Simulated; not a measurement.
```xyz
6

F    -0.7353    1.4833    1.8022
Sb   -0.5869   -0.2556   -1.1139
Si    0.5154    0.3729    1.3149
H     0.9105   -0.8355   -1.7695
H    -1.0672   -1.8859   -0.7484
H     1.3745    1.4155    0.5428
```

Geometry: B3LYP-D3(BJ)/def2-SVPD; core potentials replace the inner electrons of Sb.

The calculation used isolated molecule in a Gaussian basis; Kohn-Sham density functional theory, functional PBE0.

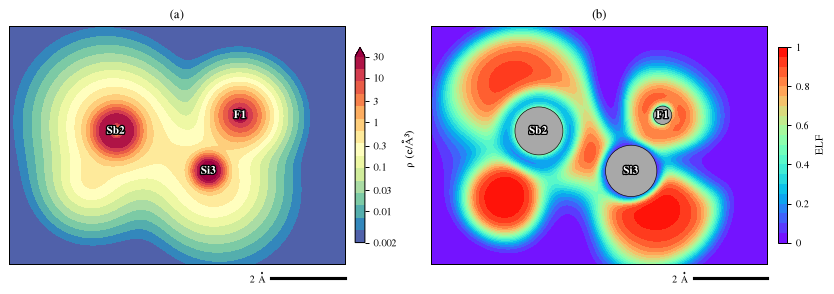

FH3SbSi (SMILES F[SiH-][SbH2]) (charge −1). (a) electron density; (b) ELF on the plane of atoms F1, Si3 and Sb2. Grey discs cover the atomic cores in the ELF map.

> What does the map show?

- The section cuts through F, Sb and Si sites.
- Si–F (1.74 Å): ρ at the midpoint is about 0.83 e/Å³; the ELF peaks at about 0.85 in the valence shell of F, 0.5 Å from its nucleus, and is about 0.55 at the midpoint.
- Si–Sb (2.74 Å): the density is about 0.41 e/Å³ at the midpoint; the ELF peaks at about 0.90 between the atoms (localised, covalent bonding).
- The ELF also peaks beside Si3 and F1, away from the bonds: lone-pair regions.

Time and hardware: the run behind this (6 atoms in its input) needed 16 s of wall time on one thread of AMD EPYC (Zen 3). The command was `dft run input.yaml --threads 1 --pin off --max-ram 2610MiB --events-out events.jsonl --progress --plain --runs-dir runs`. The host was shared with other jobs. The program was a development build.
